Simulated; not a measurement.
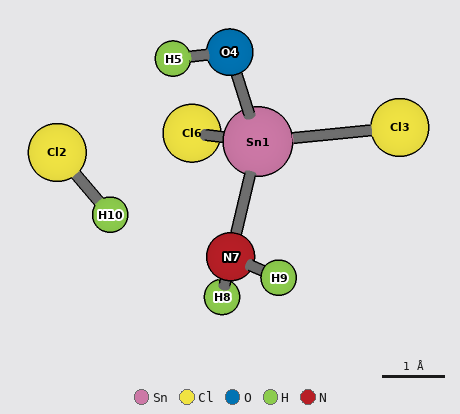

SnNH$_{4}$OCl$_{3}$, before the relaxation. The picture is a ball-and-stick view, seen at a tilt.

The run was meant to prepare an end point of a later path (reaction) calculation, from a guessed geometry; whether the relaxed structure still is that end point isn't judged here.

Theory: RKS B3LYP/def2-SVP.

Input file:
```yaml
crystal:
  periodic: [false, false, false]
  atoms:
    - { symbol: Sn, position_ang: [0.387335, -0.540473, -0.586148] }
    - { symbol: Cl, position_ang: [-1.310783, -0.264995, 2.59489] }
    - { symbol: Cl, position_ang: [1.874159, -0.193384, -2.37586] }
    - { symbol: O, position_ang: [-0.132323, 1.275581, -0.043589] }
    - { symbol: H, position_ang: [-0.653913, 1.218372, 0.776456] }
    - { symbol: Cl, position_ang: [-1.412444, -1.865862, -1.317894] }
    - { symbol: "N", position_ang: [1.328039, -1.60335, 0.944464] }
    - { symbol: H, position_ang: [1.204926, -2.606321, 0.782173] }
    - { symbol: H, position_ang: [2.332493, -1.410309, 0.93945] }
    - { symbol: H, position_ang: [-0.113789, -0.859459, 2.502058] }
basis:
  gaussian: { orbitals: def2-SVP }
hamiltonian:
  xc: b3lyp
relax:
  f_tol: 0.03
  max_steps: 50
```

Launched with:
```bash
dft run input.yaml --threads 4 --pin off --max-ram 5120MiB --backend cpu --events-out ev --progress --plain --runs-dir out
```

### What does the optimiser find from here?

After 11 accepted moves (13 points after the start) the energy has fallen by 14.5 kJ/mol. Largest force component: 0.72 eV/Å at the start, 0.011 eV/Å at the end. The line search rejected the trial steps at points 6, 9 of the run, counted from 0. The largest move after the best rigid fit is that of Cl2, 0.65 Å. Largest moves by element: Cl 0.65 Å, H 0.39 Å, O 0.31 Å, N 0.25 Å, Sn 0.11 Å. Near-neighbour distances that change, for instance: Cl2–H10 1.340 → 1.357 Å, Sn1–N7 2.087 → 2.079 Å, Sn1–Cl3 2.352 → 2.345 Å, O4–H5 0.974 → 0.979 Å. Among the angles between lasting bonds that change: Cl3–Sn1–O4 103.9° → 107.5°, O4–Sn1–N7 112.8° → 109.6°. Among other motions, groups turn about Sn1–O4 by about 25°.

Final geometry:

```xyz
10

Sn    0.3404   -0.5415   -0.6823
Cl   -0.7586   -0.1164    2.9121
Cl    2.0534   -0.0815   -2.2157
O    -0.4167    1.1763   -0.1118
H    -0.7185    1.0884    0.8153
Cl   -1.2493   -1.9783   -1.6414
N     1.0876   -1.5585    0.9698
H     0.9152   -2.5641    0.8819
H     2.0983   -1.4273    1.0679
H     0.1520   -0.8473    2.2203
```

After the run, drawn alike:

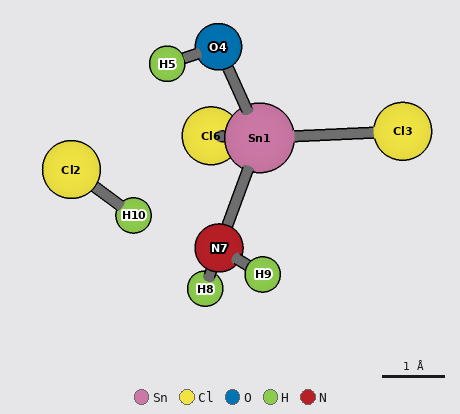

Limits of the set-up: the start holds two separate molecules, 2.2 Å apart at their closest, whose relative position is a soft coordinate and is computed without a dispersion correction.

The B3LYP/def2-SVP relaxation behind this (10 atoms in its input) took 44 s of wall time on 4 threads of Arm Neoverse V2, with a peak memory of 0.38 GiB. The host was shared with other jobs. The program was a development build.
